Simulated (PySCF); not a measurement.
**Excited-state calculation, with input and output: C₂H₉NSi₂**

- system: C₂H₉NSi₂
- method: TDDFT PBE0/IGLO-II, vertical, IEF-PCM dichloromethane (non-equilibrium linear response), core orbitals frozen in the response (PySCF 2.14.0)

The geometry comes from this level: GFN2-xTB. It belongs to a series of runs on one base structure; here: solvent dichloromethane; PBE0/IGLO-II; 3 states; conv 1e-06.

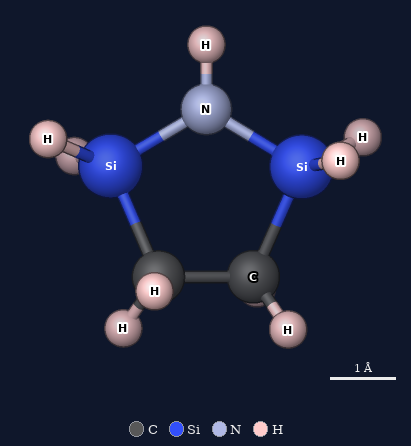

**Figure 1.** The structure (ball-and-stick view, seen at a tilt). Bond lengths as drawn: C–C 1.53 Å, C–H 1.09 Å, C–Si 1.90 Å, H–N 1.00 Å, H–Si 1.47 Å and N–Si 1.73 Å.

### Input file
```
{"job": {"kind": "uv", "xc": "PBE0", "basis": "IGLO-II", "solvent": "dichloromethane", "nstates": 3, "ntriplets": 2, "tda": false, "scf": {"conv": 1e-06}}, "charge": 0, "multiplicity": 1}
C      0.328110    -1.085399    -0.737751
C     -0.913744    -0.986177     0.156222
Si    -1.250404     0.843540     0.545618
N      0.393098     1.375742     0.405320
Si     1.562809     0.272791    -0.242292
H      0.756105    -2.087689    -0.690928
H      0.030301    -0.927668    -1.775916
H     -0.722442    -1.515979     1.091062
H     -1.761961    -1.487209    -0.311756
H     -1.755764     1.076318     1.901831
H     -2.114684     1.498967    -0.445227
H      0.659455     2.304642     0.679445
H      2.265716     0.868488    -1.383858
H      2.522727    -0.150840     0.786062
```

The first line tells a small driver script what to run in PySCF; the rest is the geometry in Å.

Run as:
```bash
OMP_NUM_THREADS=1 python <driver script> task.json out
```

### The program's output
```
final grid: 105608 points
cycle   1  E = -714.9576734811  dE =  3.454e-01  |g| = 5.698e-01  |ddm| = 2.783e+00
cycle   2  E = -714.8911363918  dE =  6.654e-02  |g| = 7.713e-01  |ddm| = 9.315e-01
cycle   3  E = -715.0249135671  dE = -1.338e-01  |g| = 6.688e-02  |ddm| = 6.011e-01
cycle   4  E = -715.0255622471  dE = -6.487e-04  |g| = 3.248e-02  |ddm| = 6.520e-02
cycle   5  E = -715.0257942349  dE = -2.320e-04  |g| = 7.399e-03  |ddm| = 2.704e-02
cycle   6  E = -715.0258057980  dE = -1.156e-05  |g| = 7.889e-04  |ddm| = 5.764e-03
cycle   7  E = -715.0258059384  dE = -1.404e-07  |g| = 2.296e-04  |ddm| = 1.087e-03
converged SCF energy = -715.0258059384

Static polarisability (au): isotropic 95.723, principal 88.588 91.649 106.933

Singlet excitations
state   eV       nm        f      main configurations
  1   6.3955    193.9   0.00760   H->L 0.99
  2   6.8611    180.7   0.02546   H->L+1 0.98
  3   7.0452    176.0   0.00349   H->L+2 0.98

Triplet excitations (Tamm-Dancoff, eV): 6.0505 6.6880
```

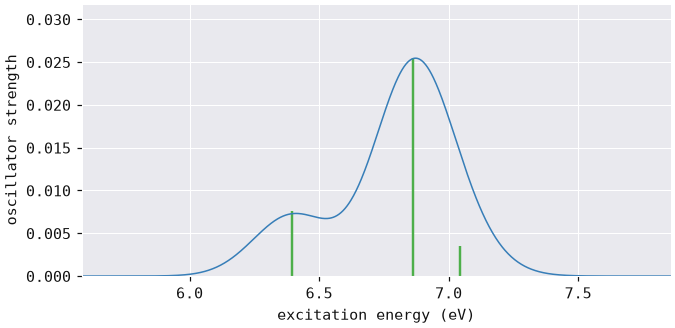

**Figure 2.** Computed excitations as sticks (degenerate states added up, dark ones marked on the axis), with a Gaussian envelope of 0.35 eV full width at half maximum, scaled to the tallest. Of the 3 states the lowest lies at 6.40 eV (f = 0.008); the strongest line is at 6.86 eV, or 181 nm (f = 0.025).

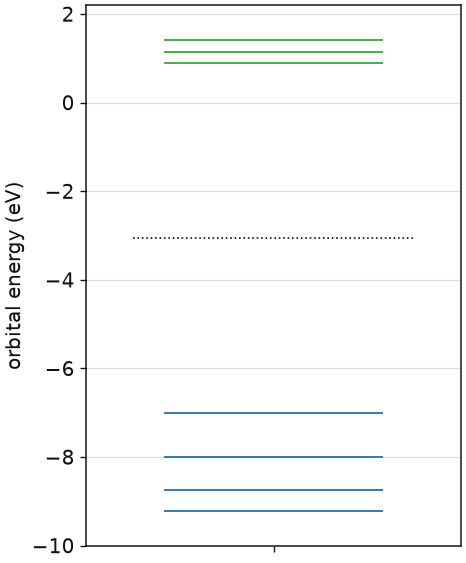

**Figure 3.** Orbital energies near the frontier; the dotted line parts filled from empty levels, and levels within 0.02 eV of each other stand side by side. Highest filled −7.01 eV, lowest empty 0.89 eV, 7.90 eV apart.

### Summary

| quantity | value |
| --- | --- |
| outcome | converged |
| total energy | −715.025806 hartree |
| HOMO | −7.01 eV |
| LUMO | 0.89 eV |
| dipole moment | 0.12 D |
| mean polarisability | 95.72 a.u. |
| lowest singlet excitation | 6.40 eV |
| hardware | 1 CPU thread, shared host |
| wall time | 20 s |
| peak memory | 0.75 GiB |

### Notes

Settings chosen away from the usual ones: solvent dichloromethane; PBE0/IGLO-II; 3 states; conv 1e-06.

Hardware used: one thread of Arm Neoverse V2. The machine was shared with other jobs.
